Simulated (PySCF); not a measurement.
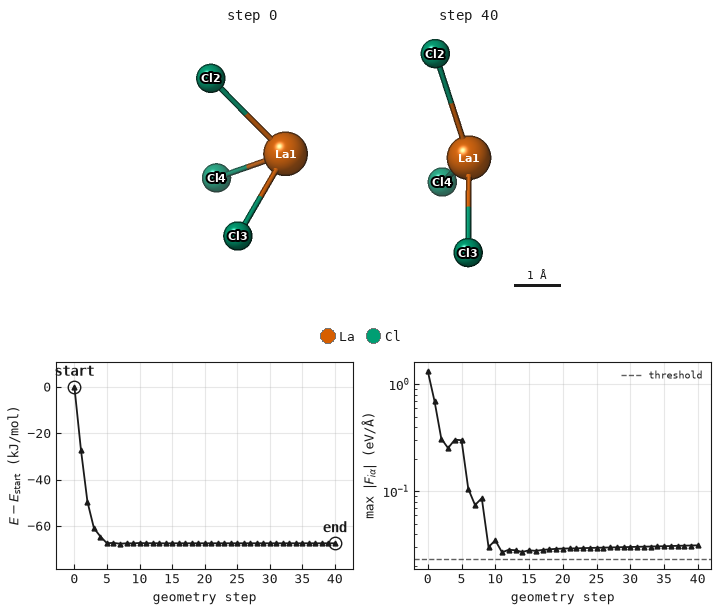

First and last geometry of a relaxation of LaCl3, with the history of the run. A ball-and-stick model, seen from a free direction.

The start comes from GFN2-xTB.

Level of theory: PBE0-D3(BJ)/def2-SVP geometry optimisation, gas phase (PySCF). 

### Read the history and describe the run.

The relaxation stopped without meeting its thresholds, so the last structure isn't shown to be converged. Over 40 geometry steps the energy falls by 67.5 kJ/mol. The largest force component goes from 1.3 to 0.031 eV/Å. The largest move after the best rigid fit is that of La1, 0.72 Å. Largest moves by element: La 0.72 Å, Cl 0.60 Å. Near-neighbour distances that change, for instance: La1–Cl2 2.494 → 2.605 Å, La1–Cl4 2.493 → 2.589 Å, La1–Cl3 2.496 → 2.588 Å. Bond angles that change, for instance: Cl2–La1–Cl4 90.6° → 118.9°, Cl2–La1–Cl3 90.6° → 118.4°, Cl3–La1–Cl4 90.6° → 113.4°. The run took roughly 2.6 core-minutes on a shared host.
